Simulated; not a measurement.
**ClH$_{5}$O$_{2}$Si$_{2}$: density, localisation and related maps**

The calculation's input:

```
crystal:
  periodic: [false, false, false]
  atoms:
    - {symbol: Cl, position_ang: [0.157979, -2.214885, 2.767319]}
    - {symbol: O, position_ang: [-1.448049, 0.400521, 2.709856]}
    - {symbol: O, position_ang: [-0.549650, -0.609501, 0.345671]}
    - {symbol: Si, position_ang: [-1.195070, -0.954318, 1.816676]}
    - {symbol: Si, position_ang: [0.715697, -1.020928, -0.664638]}
    - {symbol: H, position_ang: [-0.693179, 0.968614, 2.905229]}
    - {symbol: H, position_ang: [-2.498846, -1.624653, 1.694617]}
    - {symbol: H, position_ang: [0.490996, -0.331115, -1.963190]}
    - {symbol: H, position_ang: [2.009105, -0.568075, -0.075677]}
    - {symbol: H, position_ang: [0.754241, -2.496367, -0.875456]}
basis:
  gaussian: {orbitals: def2-TZVPD}
total_charge: 0
hamiltonian: {xc: {name: PBE0}}
output: {forces: true, orbitals: {seedname: orbitals}}
```

Launched as:

```sh
dft run input.yaml --threads 2 --pin off --max-ram 4350MiB --events-out events.jsonl --progress --plain --runs-dir runs
```

Geometry: r2SCAN-D4/def2-SVP.

Theory: isolated molecule in a Gaussian basis; Kohn-Sham density functional theory, functional PBE0.

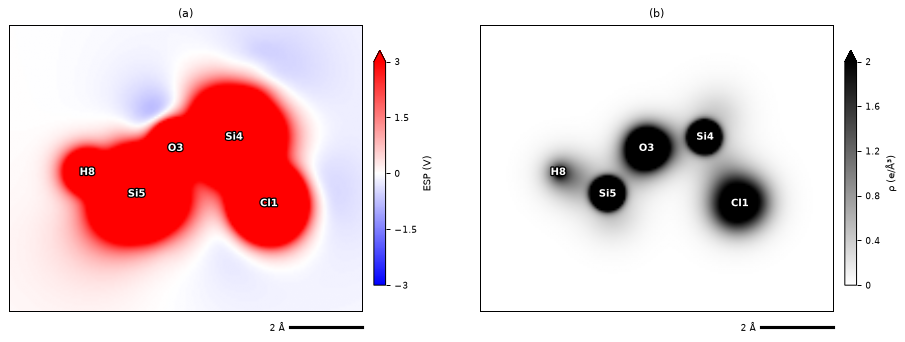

Figure 1. (a) molecular electrostatic potential; (b) electron density on the plane of atoms O3, Si5 and H8.

Question: Interpret the plot.

Answer: The plane passes through Cl, O, Si and H nuclei.
Si–O (1.64 Å): ρ at the midpoint is about 1.2 e/Å³.
Si–Cl (2.08 Å): ρ at the midpoint is about 0.88 e/Å³.
Si–H (1.49 Å): ρ at the midpoint is about 0.83 e/Å³.
In this plane, outside the dense part of the molecule, the potential is most negative (−0.8 V) near O3.

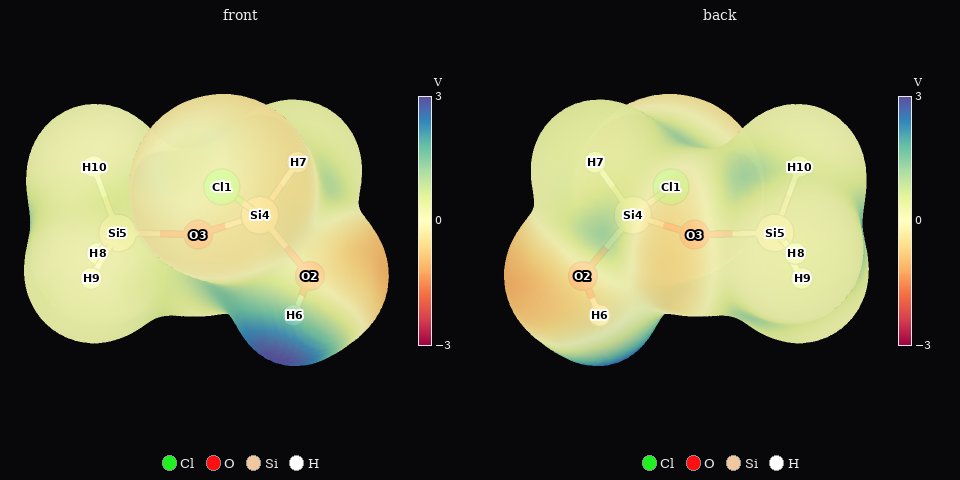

Figure 2. The molecular electrostatic potential painted on the density surface at 0.002 e/bohr³, seen from the front and from behind; red is negative and blue positive.

Question: Which sites attract a positive test charge, and which a negative one?

Answer: A positive charge is drawn to the negative regions and a negative charge to the positive ones. The most negative region (about −1.0 V) lies over O2, the most positive (about +2.9 V) over H6. O2 is a likely acceptor of a hydrogen bond.

Question: What dipole moment does the calculation give?

Answer: Its dipole moment is 1.25 D.

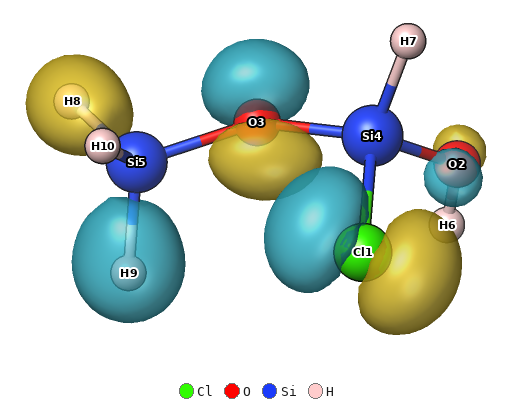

Figure 3. The HOMO−1 at ±0.15 Å⁻³ᐟ² (yellow and cyan are the two phases), seen from one side.

Question: Describe this orbital and give its energy.

Answer: By Hirshfeld shares it lies mainly on Cl1 (about 35 %), O3 (about 25 %), Si5 (about 15 %), H9 (about 10 %) and H8 (about 10 %). Its energy is −9.20 eV.

Timing: the run behind this (10 atoms in its input) took 9.9 s of wall time on 2 threads of Arm Neoverse V2. The host was shared, and the program was a development build.
